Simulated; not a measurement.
# Phonon sideband, S = 8.3

A model of a colour centre with displaced harmonic modes; the modes are chosen for illustration and stand for no material. The left panel shows one vibration and how strongly an electronic transition excites it, the right one the spectrum that follows, at 200 K, 300 K and 600 K. The transition without any vibration lies at 3.057 eV (dashed).

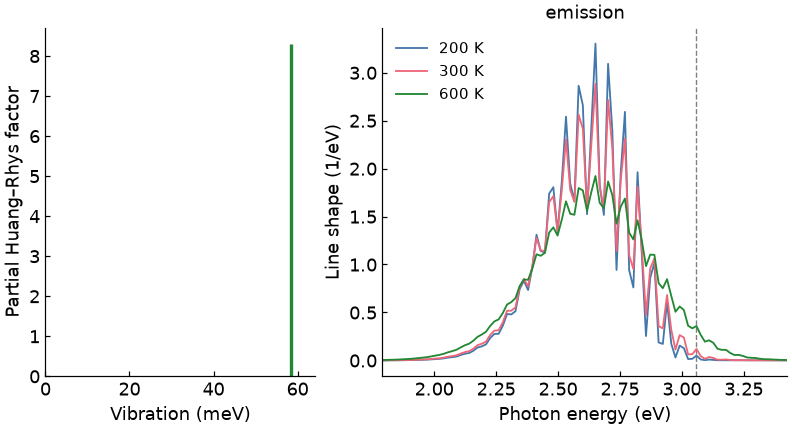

The Huang–Rhys factor is 8.29, the mean number of quanta that the transition leaves behind at low temperature, and the relaxation energy 0.48 eV. At absolute zero the zero-phonon line has a share exp(−8.29) = 0.00025 of the line shape, before the factor of the photon energy that emission and absorption add, so the spectrum is all sideband.

Unless a measurement is named, the values are calculated.

Measured cost: 0.59 s on 1 thread of Arm Neoverse N1, shared host (sum-sidebands (post-processing)).
